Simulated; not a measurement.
## C4H6F2Sn: geometry relaxation (part 2 of 3)

C4H6F2Sn, SMILES C=[CH][Sn]([F])([F])[CH]=C; RKS PBE-D4/def2-SVP. The geometry: force-field start.

Geometry of the input (Å):
```
C  1.4050  0.1883  1.7230
C  1.4689  0.8494  0.5372
Sn -0.2448  1.0943  -0.7434
F  -1.5277  2.0792  0.2102
F  0.3162  2.0747  -2.3342
C  -0.9467  -0.7979  -1.3038
C  -1.3769  -1.6655  -0.3851
H  2.2621  0.1321  2.3460
H  0.4019  -0.1384  2.0798
H  2.4368  1.2427  0.2443
H  -0.9576  -1.0875  -2.3313
H  -1.7581  -2.6324  -0.6746
H  -1.4587  -1.3738  0.6465
```

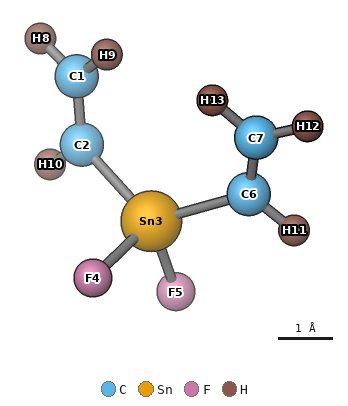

Figure 1. The geometry at step 12 of the log (ball-and-stick view, seen at a tilt; atoms are numbered from 1 in the order of the input).

### Trajectory as extended XYZ, continued
```
13
Properties=species:S:1:pos:R:3:forces:R:3 step=3 energy=-15492.52548
C     1.4277    0.2518    1.7318    0.2185   0.2254   0.1737
C     1.5181    0.9354    0.5820   -0.0547   0.0889  -0.2794
Sn   -0.1831    1.0310   -0.7025    0.2604  -0.0257  -0.0699
F    -1.5799    2.0930    0.1587   -0.1079   0.0702   0.0006
F     0.3869    2.0598   -2.2618   -0.0611   0.0938  -0.1302
C    -0.9993   -0.8371   -1.3379    0.0483  -0.0585   0.0818
C    -1.4652   -1.6936   -0.4084   -0.0691  -0.0001  -0.3080
H     2.3044    0.1063    2.3812    0.0974  -0.0374   0.1343
H     0.4723   -0.1318    2.1174   -0.0672  -0.1807   0.0160
H     2.4582    1.3766    0.1945   -0.0709  -0.1420   0.1786
H    -0.9528   -1.0868   -2.4168   -0.1961   0.0228   0.1710
H    -1.9083   -2.6620   -0.6960    0.0742  -0.1224   0.0080
H    -1.4586   -1.4774    0.6722   -0.0719   0.0658   0.0235
13
Properties=species:S:1:pos:R:3:forces:R:3 step=4 energy=-15492.56862
C     1.4740    0.2783    1.7757    0.0123   0.0776   0.0860
C     1.5180    0.9449    0.6106    0.0505   0.0609  -0.1550
Sn   -0.1603    1.0273   -0.7158    0.0040  -0.0286   0.0893
F    -1.5568    2.1333    0.1071    0.0297   0.0065  -0.0658
F     0.3967    2.0182   -2.3128   -0.0545  -0.0286   0.0508
C    -1.0353   -0.8311   -1.3234    0.0099  -0.0674  -0.0170
C    -1.5087   -1.7274   -0.4374    0.0062   0.0671  -0.0584
H     2.3686    0.1861    2.4153    0.0258   0.0129   0.0520
H     0.5523   -0.1794    2.1751    0.0276  -0.0558  -0.0524
H     2.4486    1.4176    0.2436   -0.0353  -0.0598   0.0844
H    -1.0258   -1.0477   -2.4082   -0.0819   0.0089   0.0787
H    -1.9307   -2.6908   -0.7704   -0.0012  -0.0593  -0.0327
H    -1.5203   -1.5642    0.6553    0.0070   0.0655  -0.0597
13
Properties=species:S:1:pos:R:3:forces:R:3 step=5 energy=-15492.58005
C     1.5138    0.2937    1.8036   -0.1017  -0.0381   0.0422
C     1.5343    0.9380    0.6228    0.0861   0.1180   0.0437
Sn   -0.1490    1.0033   -0.7056    0.0809  -0.0832  -0.0196
F    -1.5326    2.1618    0.0633    0.0377  -0.0108  -0.0163
F     0.3996    1.9637   -2.3249   -0.0222  -0.0376   0.0813
C    -1.0508   -0.8381   -1.3246   -0.1111  -0.0416  -0.0534
C    -1.5318   -1.7502   -0.4611   -0.0815   0.0190  -0.0153
H     2.3979    0.2968    2.4714   -0.0893  -0.0487  -0.0614
H     0.6240   -0.2541    2.1771    0.1726   0.0992  -0.0489
H     2.4447    1.4747    0.2926   -0.1006  -0.0236   0.0150
H    -1.1043   -1.0193   -2.4144    0.0405   0.0292   0.0586
H    -1.9873   -2.6908   -0.8201    0.0192  -0.0066  -0.0072
H    -1.5381   -1.6141    0.6345    0.0696   0.0249  -0.0188
13
Properties=species:S:1:pos:R:3:forces:R:3 step=6 energy=-15492.58584
C     1.5232    0.3047    1.8105   -0.0502  -0.0532   0.0536
C     1.5358    0.9594    0.6354    0.0678   0.0229   0.0466
Sn   -0.1421    0.9852   -0.7003    0.0154   0.0263  -0.0095
F    -1.5171    2.1647    0.0540    0.0264  -0.0336  -0.0114
F     0.4101    1.9442   -2.3173    0.0011  -0.0379   0.0357
C    -1.0705   -0.8408   -1.3312   -0.0619  -0.0403  -0.0252
C    -1.5520   -1.7557   -0.4712    0.0084  -0.0467   0.0214
H     2.4136    0.2947    2.4708   -0.1152   0.0029  -0.0530
H     0.6372   -0.2466    2.1853    0.1538   0.0689  -0.0549
H     2.4417    1.5030    0.3062   -0.0904  -0.0236  -0.0126
H    -1.1243   -1.0164   -2.4218    0.0329   0.0475   0.0553
H    -1.9984   -2.7009   -0.8322   -0.0167   0.0429   0.0017
H    -1.5368   -1.6302    0.6263    0.0285   0.0238  -0.0478
13
Properties=species:S:1:pos:R:3:forces:R:3 step=7 energy=-15492.59263
C     1.5441    0.3019    1.8170   -0.0043   0.0146  -0.0039
C     1.5286    0.9792    0.6563   -0.0118   0.0083  -0.0146
Sn   -0.1304    0.9619   -0.6965   -0.0090  -0.0089   0.0573
F    -1.5039    2.1647    0.0192   -0.0046   0.0176  -0.0097
F     0.4644    1.8787   -2.3198    0.0061   0.0067  -0.0205
C    -1.0936   -0.8412   -1.3272    0.0087   0.0126  -0.0128
C    -1.5658   -1.7683   -0.4767   -0.0019   0.0124  -0.0135
H     2.4220    0.3296    2.4881   -0.0177   0.0019  -0.0052
H     0.6896   -0.3019    2.1678    0.0252  -0.0178   0.0036
H     2.3927    1.5830    0.3308    0.0357   0.0065   0.0247
H    -1.1680   -0.9723   -2.4203   -0.0231  -0.0368  -0.0146
H    -2.0480   -2.6920   -0.8438   -0.0086   0.0006   0.0035
H    -1.5115   -1.6582    0.6196    0.0053  -0.0177   0.0058
13
Properties=species:S:1:pos:R:3:forces:R:3 step=8 energy=-15492.59606
C     1.5361    0.2723    1.7996    0.0280   0.0364  -0.0161
C     1.5109    0.9959    0.6672   -0.0363  -0.0339   0.0139
Sn   -0.1328    0.9732   -0.7029   -0.0156   0.0162   0.0215
F    -1.4990    2.2143   -0.0368    0.0152  -0.0125  -0.0116
F     0.4922    1.8558   -2.3333    0.0102   0.0109  -0.0329
C    -1.1027   -0.8325   -1.3173    0.0087  -0.0020   0.0320
C    -1.5486   -1.7631   -0.4559   -0.0113   0.0032  -0.0354
H     2.4041    0.3065    2.4818    0.0068  -0.0073   0.0119
H     0.7045   -0.3787    2.1154   -0.0168  -0.0277   0.0067
H     2.3611    1.6366    0.3801    0.0305   0.0373   0.0076
H    -1.2016   -0.9703   -2.4075   -0.0177  -0.0074  -0.0218
H    -2.0340   -2.6883   -0.8146   -0.0070  -0.0068   0.0093
H    -1.4699   -1.6565    0.6389    0.0052  -0.0065   0.0148
13
Properties=species:S:1:pos:R:3:forces:R:3 step=9 energy=-15492.59409 accepted=F
C     1.5410    0.2246    1.7782   -0.1590  -0.0112  -0.1089
C     1.4784    1.0354    0.7003    0.2131   0.0198   0.1667
Sn   -0.1248    0.9785   -0.7168   -0.0713   0.1520  -0.0249
F    -1.4780    2.2935   -0.1517    0.1190  -0.1224  -0.0516
F     0.5649    1.7802   -2.3676   -0.0201  -0.0233   0.0378
C    -1.1286   -0.8210   -1.2971   -0.0279  -0.0398  -0.0509
C    -1.5355   -1.7639   -0.4282    0.0124   0.0204   0.0064
H     2.3911    0.2929    2.4844   -0.0786  -0.0490  -0.0223
H     0.7616   -0.5372    2.0264    0.3198   0.3214  -0.1382
H     2.2824    1.7822    0.4884   -0.3080  -0.2905   0.1195
H    -1.2900   -0.9420   -2.3865    0.0077   0.0184   0.1261
H    -2.0484   -2.6778   -0.7809    0.0150   0.0156   0.0401
H    -1.3936   -1.6805    0.6657   -0.0220  -0.0113  -0.0998
13
Properties=species:S:1:pos:R:3:forces:R:3 step=10 energy=-15492.60006
C     1.5411    0.2533    1.7929    0.0004   0.0133  -0.0204
C     1.4967    1.0131    0.6848   -0.0045   0.0100   0.0045
Sn   -0.1242    0.9749   -0.7139   -0.0156  -0.0251   0.0263
F    -1.4846    2.2439   -0.0921    0.0044   0.0030  -0.0101
F     0.5284    1.8227   -2.3531    0.0044  -0.0017  -0.0104
C    -1.1162   -0.8286   -1.3085    0.0082   0.0220  -0.0074
C    -1.5445   -1.7658   -0.4456    0.0057   0.0089   0.0026
H     2.3995    0.3025    2.4864   -0.0024   0.0016   0.0117
H     0.7365   -0.4465    2.0764    0.0104  -0.0127  -0.0134
H     2.3194    1.7064    0.4363   -0.0002  -0.0060   0.0118
H    -1.2530   -0.9538   -2.3968   -0.0061  -0.0026  -0.0033
H    -2.0478   -2.6830   -0.8002   -0.0063  -0.0037   0.0055
H    -1.4308   -1.6739    0.6478    0.0015  -0.0070   0.0024
13
Properties=species:S:1:pos:R:3:forces:R:3 step=11 energy=-15492.60311
C     1.5452    0.2339    1.7823   -0.0375  -0.0259  -0.0279
C     1.4839    1.0311    0.7003    0.0383   0.0171   0.0312
Sn   -0.1195    0.9757   -0.7191   -0.0053   0.0012  -0.0193
F    -1.4720    2.2769   -0.1450    0.0205  -0.0146  -0.0087
F     0.5595    1.7869   -2.3676   -0.0030  -0.0119   0.0117
C    -1.1297   -0.8228   -1.3003    0.0033   0.0073  -0.0130
C    -1.5401   -1.7651   -0.4340    0.0081   0.0052   0.0249
H     2.3880    0.3026    2.4943   -0.0200  -0.0165  -0.0070
H     0.7732   -0.5217    2.0239    0.0819   0.0863  -0.0353
H     2.2812    1.7705    0.4913   -0.0866  -0.0614   0.0336
H    -1.2948   -0.9418   -2.3864    0.0051   0.0137   0.0285
H    -2.0560   -2.6778   -0.7831    0.0002   0.0046   0.0083
H    -1.3985   -1.6832    0.6579   -0.0050  -0.0050  -0.0270
13
Properties=species:S:1:pos:R:3:forces:R:3 step=12 energy=-15492.60386
C     1.5483    0.1962    1.7570   -0.1201   0.0950  -0.1334
C     1.4551    1.0608    0.7248    0.1335  -0.0493   0.1327
Sn   -0.1088    0.9796   -0.7373   -0.0348   0.0793   0.0236
F    -1.4533    2.3134   -0.2133    0.0418  -0.0467  -0.0372
F     0.6035    1.7486   -2.3941   -0.0158  -0.0312   0.0438
C    -1.1358   -0.8184   -1.2870   -0.0157  -0.0115  -0.0192
C    -1.5285   -1.7595   -0.4102    0.0041   0.0273   0.0159
H     2.3777    0.2710    2.4839   -0.0292  -0.0168   0.0112
H     0.8102   -0.6117    1.9503    0.1910   0.1699  -0.1065
H     2.2096    1.8655    0.5771   -0.1782  -0.2279   0.0582
H    -1.3365   -0.9331   -2.3682    0.0143   0.0051   0.0485
H    -2.0647   -2.6656   -0.7466    0.0132   0.0081   0.0110
H    -1.3565   -1.6816    0.6782   -0.0041  -0.0013  -0.0487
13
Properties=species:S:1:pos:R:3:forces:R:3 step=13 energy=-15492.60253 accepted=F
C     1.5508    0.1773    1.7420   -0.0730  -0.1578  -0.2123
C     1.4531    1.0563    0.7230    0.0769   0.1247   0.2135
Sn   -0.1083    0.9883   -0.7412    0.0129  -0.0164  -0.0652
F    -1.4529    2.3353   -0.2545    0.0716  -0.0346  -0.0093
F     0.6225    1.7242   -2.4046   -0.0230  -0.0086   0.0331
C    -1.1401   -0.8104   -1.2756   -0.0211  -0.0113   0.0063
C    -1.5339   -1.7425   -0.3897    0.0396  -0.0091  -0.0097
H     2.3418    0.2852    2.5083   -0.0437  -0.0514  -0.0332
H     0.8840   -0.7113    1.8522    0.1970   0.3868  -0.0163
H     2.1597    1.9134    0.6323   -0.2167  -0.2538   0.0729
H    -1.3363   -0.9373   -2.3558    0.0060   0.0048   0.0361
H    -2.0613   -2.6564   -0.7188   -0.0047   0.0120   0.0127
H    -1.3587   -1.6568    0.6970   -0.0218   0.0147  -0.0287
13
Properties=species:S:1:pos:R:3:forces:R:3 step=14 energy=-15492.61105
C     1.5552    0.1849    1.7420   -0.0533  -0.0290   0.0048
C     1.4444    1.0652    0.7318    0.0458   0.0235   0.0067
Sn   -0.1093    0.9840   -0.7377   -0.0202   0.0164   0.0003
F    -1.4527    2.3254   -0.2406    0.0144  -0.0085  -0.0130
F     0.6153    1.7335   -2.3960   -0.0018  -0.0113   0.0106
C    -1.1350   -0.8159   -1.2793   -0.0039   0.0141  -0.0027
C    -1.5309   -1.7508   -0.3983   -0.0058  -0.0006   0.0034
H     2.3692    0.2651    2.4850   -0.0081  -0.0096  -0.0042
H     0.8480   -0.6511    1.8932    0.0631   0.0385  -0.0223
H     2.1735    1.8882    0.6158   -0.0448  -0.0326   0.0080
H    -1.3295   -0.9375   -2.3597    0.0101  -0.0054   0.0110
H    -2.0613   -2.6613   -0.7309    0.0007   0.0010   0.0063
H    -1.3665   -1.6646    0.6894    0.0038   0.0033  -0.0089
13
Properties=species:S:1:pos:R:3:forces:R:3 step=15 energy=-15492.61525
C     1.5679    0.1655    1.7216   -0.0335  -0.0292  -0.0015
C     1.4288    1.0798    0.7457    0.0279   0.0122   0.0110
Sn   -0.1089    0.9872   -0.7393   -0.0153   0.0122   0.0017
F    -1.4485    2.3409   -0.2684    0.0055   0.0003  -0.0103
F     0.6265    1.7089   -2.4045    0.0080   0.0026  -0.0017
C    -1.1312   -0.8158   -1.2720   -0.0014   0.0001   0.0006
C    -1.5409   -1.7384   -0.3843   -0.0033  -0.0065   0.0017
H     2.3700    0.2499    2.4769   -0.0063  -0.0038  -0.0044
H     0.8993   -0.7076    1.8285    0.0439   0.0269  -0.0195
H     2.1205    1.9382    0.6718   -0.0298  -0.0174   0.0068
H    -1.3056   -0.9531   -2.3539    0.0072  -0.0049   0.0103
H    -2.0640   -2.6551   -0.7115   -0.0022   0.0045   0.0054
H    -1.3936   -1.6351    0.7042   -0.0007   0.0030  -0.0002
13
Properties=species:S:1:pos:R:3:forces:R:3 step=16 energy=-15492.62115
C     1.5800    0.1375    1.6895   -0.0991  -0.1332  -0.0492
C     1.4030    1.0953    0.7614    0.0626   0.0287   0.0702
Sn   -0.1083    0.9952   -0.7482    0.0098  -0.0024   0.0092
F    -1.4420    2.3669   -0.3190   -0.0096   0.0083  -0.0049
F     0.6556    1.6911   -2.4111    0.0044  -0.0020  -0.0157
C    -1.1259   -0.8167   -1.2579    0.0077   0.0082   0.0067
C    -1.5461   -1.7233   -0.3586   -0.0099  -0.0030  -0.0135
H     2.3610    0.2259    2.4671   -0.0201  -0.0075  -0.0220
H     0.9662   -0.7859    1.7245    0.1155   0.1535  -0.0016
H     2.0419    1.9982    0.7520   -0.0569  -0.0468   0.0098
H    -1.2856   -0.9734   -2.3386   -0.0061  -0.0148  -0.0117
H    -2.0678   -2.6443   -0.6754    0.0014  -0.0036  -0.0004
H    -1.4116   -1.6014    0.7288    0.0005   0.0148   0.0231
13
Properties=species:S:1:pos:R:3:forces:R:3 step=17 energy=-15492.62371
C     1.6043    0.0960    1.6439   -0.2250  -0.0885  -0.2184
C     1.3710    1.1158    0.7887    0.2010   0.0370   0.2559
Sn   -0.1050    1.0060   -0.7554   -0.0221   0.0045  -0.0296
F    -1.4433    2.3912   -0.3849    0.0168   0.0040   0.0025
F     0.6834    1.6554   -2.4268    0.0087   0.0012   0.0029
C    -1.1182   -0.8144   -1.2433    0.0065  -0.0244   0.0229
C    -1.5596   -1.6939   -0.3263    0.0227  -0.0103  -0.0200
H     2.3550    0.1878    2.4515   -0.0294  -0.0311  -0.0446
H     1.0653   -0.8831    1.5873    0.2347   0.4347   0.0023
H     1.9322    2.0774    0.8704   -0.1984  -0.3518   0.0068
H    -1.2488   -1.0054   -2.3235    0.0034  -0.0081   0.0235
H    -2.0637   -2.6300   -0.6280   -0.0160   0.0163   0.0077
H    -1.4523   -1.5377    0.7610   -0.0029   0.0166  -0.0118
13
Properties=species:S:1:pos:R:3:forces:R:3 step=18 energy=-15492.63261
C     1.6020    0.0904    1.6292    0.0013  -0.1248  -0.1091
C     1.3541    1.1196    0.7980    0.0588   0.1092   0.0652
Sn   -0.1041    1.0076   -0.7642    0.0338   0.0037   0.0308
F    -1.4388    2.3958   -0.3906    0.0034  -0.0143  -0.0233
F     0.6985    1.6607   -2.4277   -0.0087  -0.0062   0.0036
C    -1.0995   -0.8263   -1.2393   -0.0244  -0.0006  -0.0260
C    -1.5591   -1.6887   -0.3153   -0.0410   0.0237   0.0086
H     2.3532    0.1754    2.4354   -0.0238  -0.0076   0.0111
H     1.1019   -0.8967    1.5389    0.0653   0.2078   0.0110
H     1.8894    2.0865    0.9059   -0.1092  -0.1894   0.0132
H    -1.2261   -1.0284   -2.3182    0.0007  -0.0105   0.0307
H    -2.0882   -2.6141   -0.6085    0.0400  -0.0008   0.0058
H    -1.4629   -1.5166    0.7709    0.0038   0.0097  -0.0216
13
Properties=species:S:1:pos:R:3:forces:R:3 step=19 energy=-15492.64189
C     1.6619    0.0777    1.5934    0.0012   0.0140  -0.0465
C     1.3284    1.1354    0.8313    0.0136  -0.0374   0.0393
Sn   -0.1016    0.9984   -0.7548   -0.0098   0.0366  -0.0079
F    -1.4398    2.3943   -0.4302    0.0003   0.0027  -0.0031
F     0.7241    1.6238   -2.4179    0.0058  -0.0105   0.0060
C    -1.0992   -0.8336   -1.2321   -0.0051  -0.0462   0.0104
C    -1.6114   -1.6659   -0.3073    0.0100   0.0328   0.0101
H     2.3932    0.1721    2.4165   -0.0027  -0.0050  -0.0056
H     1.2404   -0.9314    1.4382   -0.0057   0.0311  -0.0092
H     1.7788    2.1285    1.0092   -0.0346  -0.0285   0.0044
H    -1.1657   -1.0714   -2.3091    0.0138  -0.0009   0.0318
H    -2.1129   -2.6067   -0.5994   -0.0034   0.0198   0.0118
H    -1.5757   -1.4560    0.7767    0.0165  -0.0085  -0.0414
13
Properties=species:S:1:pos:R:3:forces:R:3 step=20 energy=-15492.52394 accepted=F
C     1.7086    0.0146    1.4884   -0.7402   0.3260   0.5783
C     1.2424    1.1128    0.8648    0.1500   0.1364  -0.1982
Sn   -0.1281    1.0510   -0.7755    0.1202  -0.3694   0.1838
F    -1.4625    2.4656   -0.5178    0.0169  -0.0804  -0.0494
F     0.7589    1.6226   -2.4241   -0.0044   0.0511   0.0023
C    -1.0076   -0.8593   -1.1966   -0.2641   0.2781  -0.1245
C    -1.6044   -1.6211   -0.2640    0.3296  -0.2203   0.0313
H     2.4105    0.1074    2.3365    0.1540  -0.0579  -0.1090
H     1.2149   -0.9637    1.3781    0.3179  -0.2241  -0.3529
H     1.6077    2.1208    1.1122    0.2385   0.0514   0.0597
H    -1.0701   -1.1164   -2.2653   -0.1303  -0.0149  -0.1083
H    -2.1747   -2.5268   -0.5373    0.0830  -0.0645   0.0020
H    -1.4751   -1.4424    0.8152   -0.2711   0.1885   0.0847
```

Cost: the run behind this (13 atoms in its input) needed 1.7 min of wall time on 4 threads of AMD EPYC 7R43. Launch command: `dft run in.yaml --threads 4 --pin off --events-out ev --progress --plain --max-ram 11315MiB`. The host was shared, so the time is rough. The program was a development build.
